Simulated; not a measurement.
# The band structure of graphene with P

Graphene with one atom replaced by P in a cell of 14 atoms. The left panel holds the bands of the unchanged small cell, the right one the changed cell's states, each weighed by how much of the small cell's wave vector k it holds. For this picture levels are drawn 160 meV wide (full width at half height); bright means much weight. Lines join levels by number, so crossings can look like narrow gaps. Calculated with the LDA functional (a plane-wave cutoff of 420 eV and 12 × 12 × 1 k-points). Zero is the Fermi level.

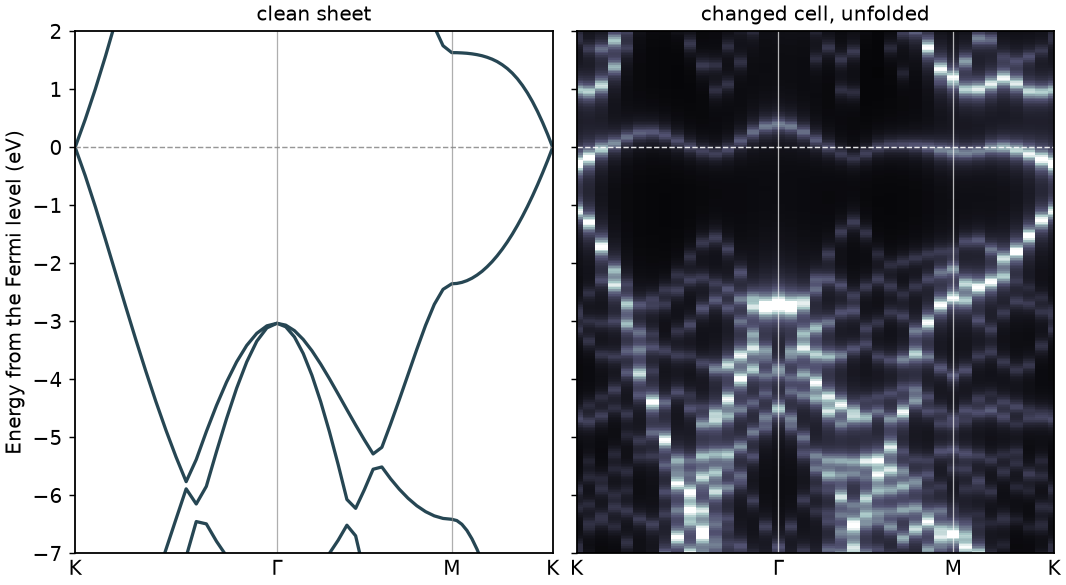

Of the filled weight down to −5.0 eV, 6 % lies in levels that hold at least 0.8 of a state, those at one energy counted together, and 67 % in fragments under 0.5. So the P atom mixes the small cell's wave vectors strongly. The unchanged cell's bands are hard to find again: whatever shift they are given as a whole, no more than 24 % of the filled weight down to −6 eV lies within 0.12 eV of one of them. Levels that the P atom brings along count in that weight. The supercell holds 14 atoms, so neighbouring copies of the change are close and the picture is that of a high concentration. Spin–orbit coupling is left out.

Measured cost of the runs behind these results (cutoff 420 eV), all on 4 threads of Arm Neoverse V2, shared host:

| run | level | formula | atoms | k-mesh | wall time |
| --- | --- | --- | --- | --- | --- |
| SCF, fields at the nuclei, bands and DOS | LDA | C | 2 | 30×30×1 | 2.3 s |
| SCF, states at listed k-points, fields at the nuclei and DOS | LDA, spin-polarised | PC13 | 14 | 12×12×1 | 1.9 min |
